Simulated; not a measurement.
**From PBE to G0W0: ZrSe2 (1T monolayer)**

How far does one-shot GW move the PBE gap of ZrSe2 (1T monolayer)?

Main program and level: unnamed code; PBE, then G0W0 on it, plane waves, PAW.

### 1. The starting structure

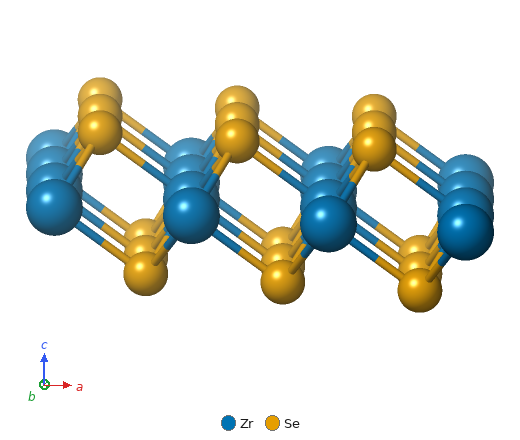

The starting structure, seen nearly edge on (zirconium blue, selenium orange). 3×3×1 cells are drawn. Some periodic images of atoms are drawn too.

The cell holds 3 atoms: 1 Zr and 2 Se. Its edges and angles: a = 3.764 Å, b = 3.764 Å, c = 29.600 Å, α = 90.0°, β = 90.0°, γ = 120.0°. Vacuum lies along c.

As a file:

```cif
data_structure
_symmetry_space_group_name_H-M 'P 1'
_symmetry_Int_Tables_number 1
_cell_length_a 3.7637
_cell_length_b 3.7637
_cell_length_c 29.6000
_cell_angle_alpha 90.000
_cell_angle_beta 90.000
_cell_angle_gamma 120.000
_cell_volume 363.11
loop_
_atom_site_label
_atom_site_type_symbol
_atom_site_fract_x
_atom_site_fract_y
_atom_site_fract_z
_atom_site_occupancy
Zr1 Zr 0.00000 0.00000 0.50000 1
Se2 Se 0.33333 0.66667 0.55365 1
Se3 Se 0.66667 0.33333 0.44635 1
```

The structure was relaxed with PBE-D3(BJ). The runs that relaxed it are not among those shown. The Coulomb interaction is cut off across the vacuum.

### 2. Bands along the symmetry lines

Levels along a band path and on the mesh show where this functional puts the band edges.

This step: DFT, PBE, plane waves, PAW; PAW set soft_1.

The input, input.yaml:

```yaml
crystal:
  lattice:
    - [3.7636577086, 0.0, 0.0]
    - [-1.8818288543, 3.2594231868, 0.0]
    - [0.0, 0.0, 29.6]
  atoms:
    - { symbol: Zr, position: [0.0, 0.0, 0.5] }
    - { symbol: Se, position: [0.3333333333, 0.6666666667, 0.5536515702] }
    - { symbol: Se, position: [0.6666666667, 0.3333333333, 0.4463484298] }
  periodic: [true, true, false]
kpoints:
  mp_grid: { grid: [6, 6, 1] }
  band_path:
    path:
      - [0, 0, 0]
      - [0.5, 0, 0]
      - [0.3333333333333, 0.3333333333333, 0]
      - [0, 0, 0]
    npoints: 10
hamiltonian:
  xc: pbe
  pseudopotentials: { kind: paw, paw: { folder: soft_1 } }
scf:
  occupations: { method: fermi_dirac, width: 0.02 }
  n_extra_bands: 5
output:
  eigenvalues: true
  write_density: true
  write_potential: true
  elf: true
  volumetric_format: npy
```

On the command line:

```sh
$ dft run input.yaml --threads 8 --pin off --max-ram 17510MiB --backend cpu --events-out ev --progress --plain --runs-dir out
```

Numbers of over 12 decimals in the logs are rounded to 6 here.

The program printed:

```text
scf.n_extra_bands = 5 over 22 filled bands (N_el = 44.0): the run solves 27 bands
Engine: dft, aarch64-unknown-linux-gnu
Pseudopotentials: kind: paw
Pseudopotential: Zr, paw, valence charge 12, recommended cutoff 420 eV (normal), soft_1/Zr.paw
Pseudopotential: Se, paw, valence charge 16, recommended cutoff 420 eV (normal), soft_1/Se.paw
Functional definition: PBE
  parameter kappa = 0.804
  parameter beta = 0.066725
  exchange = pbe_x(kappa = kappa, mu = beta*pi^2/3)
  correlation = pbe_c(beta = beta)
Crystal: 3 atoms, lattice volume = 363.114 Å³
Basis set: ecut = 420 eV, 7131 PW (Γ)
Bands: 27, of which v1, the nominal top of the filled ones, is band 22 counted from 1 (21 counted from 0)
Symmetry: 12 space group operations
Space group: P-3m1 (ITA 164), of the structure as read, at distance tolerance 7.1e-5 Å
k-points: 7 of 36
Non-local potential: Zr, projectors of the file, l = 0: 3, l = 1: 2, l = 2: 2, l = 3: 1
Non-local potential: Se, projectors of the file, l = 0: 2, l = 1: 2, l = 2: 3, l = 3: 1
PAW form: soft (Blöchl's): semilocal exchange-correlation on the pseudo side does not see the compensation charge
PAW one-centre angular grid: Zr, 590 points (default); XC on 64 Gauss nodes
PAW one-centre angular grid: Se, 590 points (default); XC on 64 Gauss nodes
Initial density: superposition of atomic densities (neutral atoms: chi_scale 0, normalization atom)
Initial wavefunctions: pseudopotential atomic-orbital guess
Functional: x = pbe(κ = 0.804, μ = 0.219515), c = pbe(β = 0.066725)
SCF iter   1: F=—  HF=-15126.574140 eV  |F-HF|=—  |Δ(HF+E_count)|=         —  Δρ=1.76e-2  dr2=1.74e0  ethr=3.10e-3  ⟨swp⟩=13.7  Hψ=1173  notcnv=0
preconditioner: auto → Resta (q_TF=auto, 1.919 Å⁻¹)  ε∞=1.9  [insulator: Δε(μ)=1.007 eV  Ē_g=8.370 eV  σ=0.020 eV  W_gap=1.00  n_scr=18 (ndim 8)  ℏωp=7.8 eV  f_vac=0.761  D(μ)=0.00/eV (n_scr^D=0)  ε∞_Penn≈1.9  vacuum switching on, ρ_ref=5.1e-3 e/Å³]
SCF iter   2: F=—  HF=-15126.124669 eV  |F-HF|=—  |Δ(HF+E_count)|=   4.49e-1  Δρ=7.49e-3  dr2=3.18e-1  ethr=3.10e-3  ⟨swp⟩=4.0  Hψ=434  notcnv=0  defer=6
SCF iter   3: F=—  HF=-15126.099529 eV  |F-HF|=—  |Δ(HF+E_count)|=   2.51e-2  Δρ=4.74e-3  dr2=1.54e-1  ethr=7.23e-4  ⟨swp⟩=3.6  Hψ=346  notcnv=0  defer=6
SCF iter   4: F=—  HF=-15126.078624 eV  |F-HF|=—  |Δ(HF+E_count)|=   2.09e-2  Δρ=1.82e-3  dr2=9.45e-3  ethr=3.50e-4  ⟨swp⟩=3.4  Hψ=346  notcnv=0  defer=6
SCF iter   5: F=—  HF=-15126.079278 eV  |F-HF|=—  |Δ(HF+E_count)|=   6.54e-4  Δρ=2.92e-4  dr2=4.63e-4  ethr=2.15e-5  ⟨swp⟩=3.6  Hψ=355  notcnv=0  defer=5
SCF iter   6: F=—  HF=-15126.079337 eV  |F-HF|=—  |Δ(HF+E_count)|=   5.83e-5  Δρ=1.21e-4  dr2=2.92e-5  ethr=1.05e-6  ⟨swp⟩=3.1  Hψ=389  notcnv=0  defer=5
SCF iter   7: F=—  HF=-15126.079336 eV  |F-HF|=—  |Δ(HF+E_count)|=   4.86e-7  Δρ=2.54e-5  dr2=1.66e-6  ethr=6.64e-8  ⟨swp⟩=3.1  Hψ=315  notcnv=0  defer=5
SCF iter   8: F=—  HF=-15126.079336 eV  |F-HF|=—  |Δ(HF+E_count)|=   1.56e-7  Δρ=7.09e-6  dr2=1.17e-7  ethr=3.78e-9  ⟨swp⟩=3.1  Hψ=321  notcnv=0  defer=5
SCF iter   9: F=-15126.079336 eV  HF=-15126.079336 eV  |F-HF|=6.21e-9  |Δ(HF+E_count)|=   9.43e-9  Δρ=8.31e-7  dr2=4.65e-9  ethr=2.27e-10  ⟨swp⟩=11.3  Hψ=715  notcnv=0
SCF 1 converged in 9 iterations: F = -15126.079336 eV  dr2 = 4.65e-9
  greatest PAW one-centre occupation: 1.000 electrons in one spin orbital (limit 2), on the Se atom at site 2 (counted from 0), in its partial waves of l = 2
NSCF: frozen V_eff on 31 k-points
WARN: The output density's exchange-correlation potential varies sharply where the density is thin. Do not read a vacuum level from v_tot or v_xc, or from such a field of the output density. On a cell that repeats whose density bears no net charge and no dipole along the vacuum's axis use v_es (v_loc + v_h of the components); under efield.dipole_correction with no amplitude use v_es + v_field, which holds any externa [...]
SCF converged after 9 iterations
Free energy (F): -15126.079336 eV
Harris-Foulkes:  -15126.079336 eV  (|F-HF|=6.21e-9)
Internal energy: -15126.079333 eV  (E = F + TS)
E sigma→0 (E₀):  -15126.079335 eV
Entropy (-TS):   -0.000003 eV (-0.001 meV/atom)
Fermi energy:    -5.342320 eV
--- Per-component energies (eV) ---
  E_band       = -1522.487326
  E_kinetic    = 537.204580
  E_local      = -88078.475421  (includes V_loc(G=0)·N_el)
  E_nonlocal   = -636.261801
  E_hartree    = 43744.622342
  E_xc         = -325.814853
  E_vxc        = -364.609964  (∫ρ·V_xc dr)
  E_paw        = -7223.280308  (= ΣΔE_a)
  E_vpaw       = -469.583091  (= ΣTr[D̂ρ^β])
  E_aug_tail   = -0.000783  (compensation charges beyond the density's cutoff)
  E_ewald      = 36855.926911
  E_smearing   = -0.000003  (= −TS)
  E_closure    = -0.000000  (closes the sum)
  Σ components = -15126.079336   (vs F -15126.079336, Δ=0.00e0)
--- Band table (eV; the first three rows and the last of 7) ---
  k-point 0: bands = [... 18 lower, -8.0573, -6.7532, -5.5383, -5.5383, -4.4470, -4.4470, -3.9018, -1.0521, ... 1 higher]
  k-point 1: bands = [... 18 lower, -7.9445, -7.1724, -6.3167, -6.2182, -4.5027, -3.6889, -3.4027, -1.9485, ... 1 higher]
  k-point 2: bands = [... 18 lower, -8.2987, -7.9174, -6.7568, -6.6176, -4.9536, -3.1006, -2.8459, -1.2781, ... 1 higher]
  k-point 6: bands = [... 18 lower, -9.0228, -7.7191, -7.7191, -7.5742, -3.6659, -3.1293, -3.1293, -1.1247, ... 1 higher]
```

It took 1.8 s on 8 threads of Arm Neoverse V1, shared host; peak memory 0.72 GiB; 12 s of CPU time.

This step gave:

```
filled bands                    : 22
gap                             : 0.4000 eV
valence top at                  : Γ
conduction bottom at            : M
least direct gap                : 1.091 eV
cell height                     : 29.60 Å
thickness between outer atoms   : 3.176 Å
ionisation potential (top face) : 5.538 eV
electron affinity (top face)    : 5.138 eV
```

Over mesh and path the gap is 0.400 eV, from k = Γ to k = (0.500, 0.000, 0.000). The least direct gap found is 1.091 eV, at k = Γ. The program's warnings for this run: xc potential rough in thin density.

The electronic bands at the labelled points (eV, zero at the top of the highest nominally filled band):

| point | band 19 | band 20 | band 21 | band 22 | band 23 | band 24 | band 25 | band 26 |
| --- | --- | --- | --- | --- | --- | --- | --- | --- |
| Γ | -2.52 | -1.22 | 0.00 | 0.00 | 1.09 | 1.09 | 1.64 | 4.49 |
| M | -2.63 | -2.48 | -1.56 | -1.06 | 0.40 | 2.62 | 3.00 | 4.76 |
| K | -3.48 | -2.18 | -2.18 | -2.04 | 1.87 | 2.41 | 2.41 | 4.41 |
| Γ | -2.52 | -1.22 | 0.00 | 0.00 | 1.09 | 1.09 | 1.64 | 4.49 |

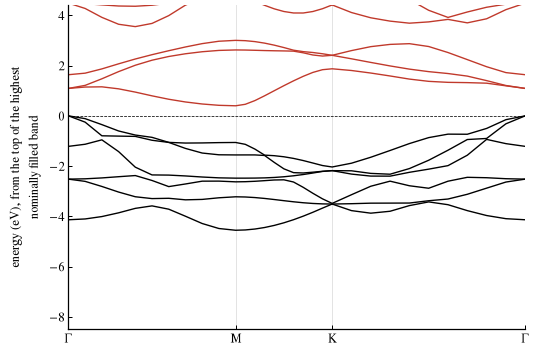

Electronic bands along the path; lines of filled and empty bands in two colours.

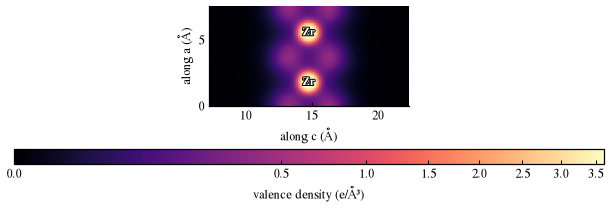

Valence density in the ca plane at fractional y = 0.000, with atoms of Zr within 0.2 Å of it. It is the smooth field of the valence electrons, not physical close to the nuclei. The map starts off the cell's origin, so that atoms lie inside it. The colour scale is stretched toward low values. The far vacuum is left out of the map.

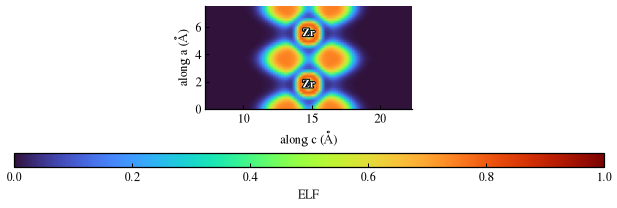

ELF in the ca plane at fractional y = 0.000, with atoms of Zr within 0.2 Å of it. It is the smooth field of the valence electrons, not physical close to the nuclei. The map starts off the cell's origin, so that atoms lie inside it. The far vacuum is left out of the map.

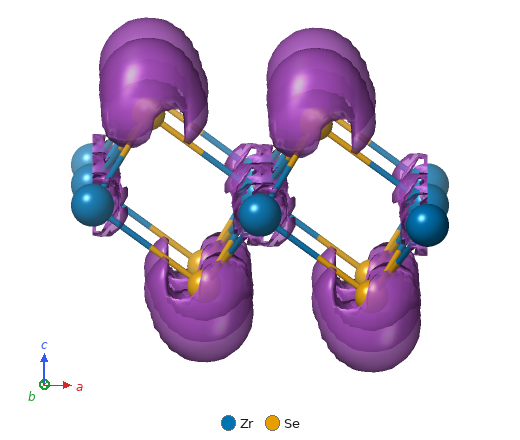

Surface of ELF = 0.78. 2×2×1 cells are drawn.

### 3. The quasiparticle correction

G0W0 replaces the xc potential by a self-energy built once from the orbitals of the start. Levels are corrected in the window of bands that the input names, at points of the mesh.

This step: G0W0 on PBE, plane waves, PAW; PAW set soft_1.

input.yaml, the sections that differ from step 2:

```yaml
kpoints:
  mp_grid: { grid: [6, 6, 1] }
scf:
  occupations: { method: fixed }
  convergence: { dr2_threshold: 1.0e-10 }
gw:
  n_empty_bands: 535
  ecut_chi: 75.0
  qp_bands: [v2, c2]
  qp_kpoints: band_edges
  screening: { model: contour_deformation }
# crystal, hamiltonian: as in step 2
# output: removed
```

The program printed:

```text
[...]
Crystal: 3 atoms, lattice volume = 363.114 Å³
Basis set: ecut = 420 eV, 7131 PW (Γ)
Bands: 27, of which v1, the nominal top of the filled ones, is band 22 counted from 1 (21 counted from 0)
Symmetry: 12 space group operations
[...]
k-points: 7 of 36
[...]
SCF iter   1: F=—  HF=-15126.570837 eV  |F-HF|=—  |Δ(HF+E_count)|=         —  Δρ=1.76e-2  dr2=1.74e0  ethr=3.10e-3  ⟨swp⟩=6.7  Hψ=798  notcnv=0  defer=19
[...]
SCF iter  10: F=-15126.079336 eV  HF=-15126.079336 eV  |F-HF|=7.46e-11  |Δ(HF+E_count)|=  1.06e-10  Δρ=3.97e-8  dr2=3.07e-12  ethr=1.00e-12  ⟨swp⟩=16.3  Hψ=1025  notcnv=0
SCF 1 converged in 10 iterations: F = -15126.079336 eV  dr2 = 3.07e-12
[...]
NSCF: frozen V_eff on 7 k-points
G₀W₀ screening: q 1/7
[... further progress lines ...]
SCF converged after 10 iterations
Free energy (F): -15126.079336 eV
[...]
Internal energy: -15126.079336 eV  (E = F + TS)
E sigma→0 (E₀):  -15126.079336 eV
Fermi energy:    -5.538258 eV
[...]
--- Band table (eV; the first three rows and the last of 7) ---
  k-point 0: bands = [... 18 lower, -8.0573, -6.7532, -5.5383, -5.5383, -4.4470, -4.4470, -3.9018, -1.0521, ... 1 higher]
  k-point 1: bands = [... 18 lower, -7.9444, -7.1724, -6.3167, -6.2181, -4.5027, -3.6889, -3.4027, -1.9485, ... 1 higher]
  k-point 2: bands = [... 18 lower, -8.2986, -7.9174, -6.7568, -6.6175, -4.9535, -3.1006, -2.8459, -1.2781, ... 1 higher]
  k-point 6: bands = [... 18 lower, -9.0228, -7.7191, -7.7191, -7.5741, -3.6659, -3.1293, -3.1293, -1.1247, ... 1 higher]
--- G₀W₀: contour deformation, 8 samples at zero and on the imaginary axis and 2 off it, 36 q-points, 535 empty bands' worth ---
  eigenvalues of the whole cell's RPA ε∞ on this k-mesh (on a slab, of 1 + 4πα/V) = 1.1702, 5.7415, 5.7415; static W/v taken at q = 0 is 0.391930
  bands read: the sum over 557 bands ends inside a degenerate multiplet in 1 slot, whose members it reads at an even weight; the widest, k=6: bands 557 to 558 (counted from 1) at 1/2 each
  gw.qp_kpoints: band_edges: 6 of 7 stored k-points solved, in 1 pass; an edge of the gap read off the rows below is read off those points alone
    valence top: of the k-points left out ik 6 came nearest to being solved in a further pass, in band 22 (counted from 1, as in the quasiparticle table): it holds the edge there only if its correction is more favourable than any solved in that band by at least 2.013 eV; those differ by 0.115 eV
    conduction bottom: of the k-points left out ik 6 came nearest to being solved in a further pass, in band 23 (counted from 1, as in the quasiparticle table): it holds the edge there only if its correction is more favourable than any solved in that band by at least 1.472 eV; those differ by 0.114 eV
    ik  band        ε_KS         Σx   Σc(E_QP)       V_xc       Z   E_QP_lin       E_QP  E_QP is
     0    21     -5.5383   -17.4394     1.4107   -15.6842  0.6909    -5.8906    -5.8827  root
     0    22     -5.5383   -17.4394     1.4107   -15.6842  0.6909    -5.8906    -5.8827  root
     0    23     -4.4470   -10.5621    -4.8125   -15.9466  0.6737    -3.8477    -3.8749  root
     0    24     -4.4470   -10.5621    -4.8125   -15.9466  0.6737    -3.8477    -3.8749  root
     1    21     -6.3167   -16.7880     1.9111   -14.4432  0.6773    -6.7647    -6.7503  root
     1    22     -6.2181   -16.7717     1.2201   -15.2306  0.6818    -6.5461    -6.5392  root
     1    23     -4.5027   -10.3046    -4.5648   -15.3877  0.6757    -3.9631    -3.9844  root
     1    24     -3.6889   -11.1091    -4.8402   -16.4785  0.6600    -3.1346    -3.1596  root
     2    21     -6.7568   -17.0707     2.0810   -14.5686  0.6655    -7.1940    -7.1779  root
     2    22     -6.6175   -17.1364     1.7345   -15.0040  0.6764    -7.0275    -7.0154  root
     2    23     -4.9535    -9.9811    -4.2177   -14.6682  0.6830    -4.4680    -4.4841  root
     2    24     -3.1006   -10.8866    -5.6506   -17.1369  0.6446    -2.4724    -2.5009  root
     3    21     -7.0944   -16.9645     2.2556   -14.2444  0.6607    -7.5793    -7.5590  root
     3    22     -6.5984   -17.3942     1.9589   -15.0008  0.6777    -7.0475    -7.0330  root
     3    23     -5.1382   -10.1442    -4.0367   -14.6393  0.6844    -4.6653    -4.6798  root
     3    24     -2.9161   -11.0352    -6.0617   -17.7474  0.6387    -2.2227    -2.2656  root
     4    21     -7.3056   -16.7831     1.7598   -14.6917  0.6578    -7.6440    -7.6371  root
     4    22     -6.4050   -17.2444     1.9812   -14.8408  0.6745    -6.8413    -6.8274  root
     4    23     -4.1657   -10.1430    -4.9417   -15.6131  0.6646    -3.6138    -3.6373  root
     4    24     -3.7791   -10.5081    -4.4286   -15.4027  0.6657    -3.2971    -3.3132  root
     5    21     -7.6340   -17.0164     2.1860   -14.4367  0.6520    -8.0396    -8.0277  root
     5    22     -7.0652   -17.1498     2.2218   -14.4921  0.6606    -7.5183    -7.5010  root
     5    23     -4.2848   -10.4125    -4.4357   -15.3226  0.6707    -3.7918    -3.8104  root
     5    24     -3.1895   -10.5236    -5.3752   -16.4600  0.6481    -2.6033    -2.6284  root
```

Wall time 2.3 min (8 threads); peak memory 5.5 GiB; 18 min of CPU time.

This step gave:

| Property | Result |
| --- | --- |
| bands summed | 557 |
| plane waves in the screening matrix | 551 |
| q-points in the mesh | 36 |
| G0W0 gap over the corrected points | 1.203 eV |
| k of the valence top | 0, 0, 0 |
| k of the conduction bottom | 0, -0.5, 0 |
| starting gap on the mesh | 0.4000 eV |
| Z at the valence top | 0.6909 |
| Z at the conduction bottom | 0.6844 |
| least direct G0W0 gap over the corrected points | 2.008 eV |

Over 6 of 7 irreducible mesh points the G0W0 gap is 1.203 eV, from k = Γ to k = (0.000, -0.500, 0.000). The PBE gap of this run on the mesh is 0.400 eV. The two states that bound the G0W0 gap lie that far apart at the start, so the correction of the gap is 1.203 − 0.400 = +0.803 eV.

Labels follow the order of the start: v1 is the top filled band, c1 the lowest empty one; levels that stay degenerate share a row, the window can cut a multiplet, doubted levels are not marked in this list, bands outside the window were not corrected, and the list may be a part of the corrected levels. Levels before and after the correction, in eV, zero at the valence-band top of each column:

|  | conduction bottom | valence top |
| --- | --- | --- |
| Kohn-Sham | 0.40 | 0.00 |
| G0W0 | 1.20 | 0.00 |

|  | level | occupation | energy (eV) |
| --- | --- | --- | --- |
| Kohn-Sham | Γ v2-v1 | 2 | 0.000 |
| Kohn-Sham | Γ c1-c2 | 0 | 1.091 |
| Kohn-Sham | (0 -0.5 0) v2 | 2 | -1.556 |
| Kohn-Sham | (0 -0.5 0) v1 | 2 | -1.060 |
| Kohn-Sham | (0 -0.5 0) c1 | 0 | 0.400 |
| Kohn-Sham | (0 -0.5 0) c2 | 0 | 2.622 |
| G0W0 | Γ v2-v1 | 2 | 0.000 |
| G0W0 | Γ c1-c2 | 0 | 2.008 |
| G0W0 | (0 -0.5 0) v2 | 2 | -1.676 |
| G0W0 | (0 -0.5 0) v1 | 2 | -1.150 |
| G0W0 | (0 -0.5 0) c1 | 0 | 1.203 |
| G0W0 | (0 -0.5 0) c2 | 0 | 3.617 |

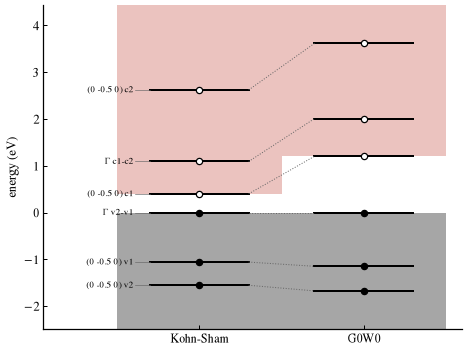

Levels before and after the correction. Shaded: valence and conduction bands. Filled marks are occupied levels, open marks empty ones.

The parts of the quasiparticle energy for the two states that bound the G0W0 gap, in eV on the run's own scale (QP = start + Σx + Σc − Vxc, with Σc at the quasiparticle energy):

| edge | k | band | start | Σx | Σc | Vxc | Z | QP |
| --- | --- | --- | --- | --- | --- | --- | --- | --- |
| valence top | Γ | 21 | −5.538 | −17.439 | 1.411 | −15.684 | 0.691 | −5.883 |
| conduction bottom | (0.000, -0.500, 0.000) | 23 | −5.138 | −10.144 | −4.037 | −14.639 | 0.684 | −4.680 |

(Part 1 of 2 ends here.)

[Paths, hosts, dates, memory and timing lines, banners, echoed tables and standing remarks are left out of the program output.]

[Logs are printed without paths, hosts, clocks, repeated set-up lines and the standing remarks that a program may print on its own settings, such as how far it seeks lower states.]

[Runs of the session that timed out or met a known fault of the program may be left out.]

[Cells called generated may have been cut or substituted from an entry of the Crystallography Open Database or the Materials Project.]

[Hosts, paths, dates, database ids (printed as entryN), source tags and the programs' standing remarks are cut or masked in the printed files.]
